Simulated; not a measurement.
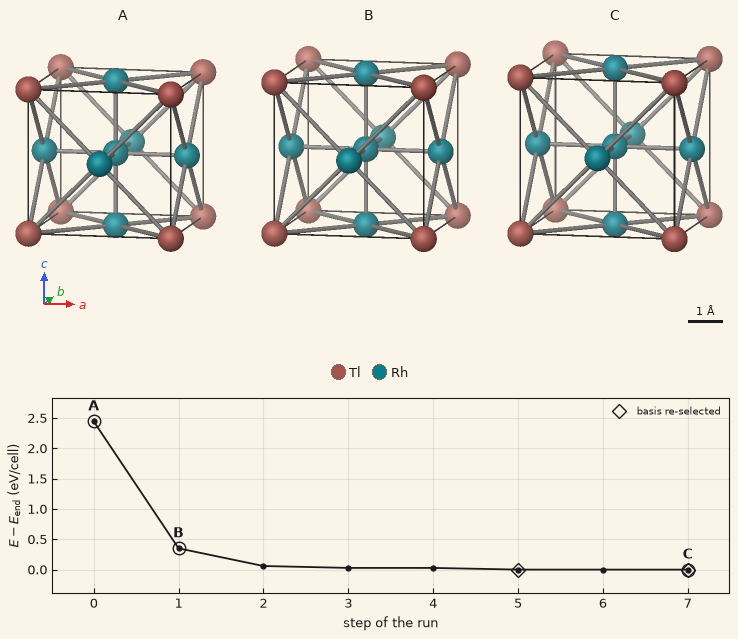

Frames of a relaxation of a crystal of TlRh4 (a generated structure, set up in Pm-3m) (coarse preliminary run), marked on the history of the run. Style: ball-and-stick. Shown: the cell of the calculation, slightly off an axis.

Theory: DFT PBE, scalar-relativistic, plane waves, PAW.

Input file:
```yaml
crystal:
  lattice:
    - [4.36223643, 0.0, 0.0]
    - [0.0, 4.36223643, 0.0]
    - [0.0, 0.0, 4.36223643]
  atoms:
    - { symbol: Tl, position: [0.0, 0.0, 0.0] }
    - { symbol: Rh, position: [0.0, 0.5, 0.5] }
    - { symbol: Rh, position: [0.5, 0.0, 0.5] }
    - { symbol: Rh, position: [0.5, 0.5, 0.0] }
    - { symbol: Rh, position: [0.5, 0.5, 0.5] }
basis:
  ecutwfc: 420
kpoints:
  mp_grid: { grid: [4, 4, 4] }
hamiltonian:
  xc: pbe
scf:
  occupations: { method: gaussian, width: 0.1 }
  lower_state_search: "off"
output:
  forces: true
  stress: true
  eigenvalues: true
relax:
  adjacent_minimum: "off"
  f_tol: 0.04
  max_steps: 70
  cell: { stress_tol: 0.4 }
```

Run as
```bash
dft run input.yaml --threads 1 --pin off --max-ram 2560MiB --backend cpu --events-out ev --progress --plain --runs-dir out
```

> Describe the path.

Over 5 accepted moves (7 points after the start) the energy falls by 2.444 eV per cell of the calculation. All forces vanish by symmetry, so only the cell relaxes. The pressure goes from 44.47 to 0.03 GPa. At 2 points the geometry stayed and the basis and grid were re-selected for the new cell (energy shift of 27.3 meV per cell of the calculation at most each time). No atom moves by more than 0.005 Å relative to the cell. The drawn cell changes as follows: a = b = c 4.362 → 4.723 Å (+8.3 %); the volume changes by +26.9 %. Some distances before and after: Tl1–Rh2 3.085 → 3.339 Å, Rh2–Rh5 2.181 → 2.361 Å. The space group stays Pm-3m (No. 221). The run took 21 s on 1 thread of Intel(R) Xeon(R) Platinum 8488C (Sapphire Rapids) (shared host), peak memory 0.44 GiB. Energy changes below include the shifts from bases selected anew. From step 0 to 1: volume +15.3 %, energy −2.093 eV per cell of the calculation. From step 1 to 7: volume +10.0 %, energy −0.351 eV per cell of the calculation.
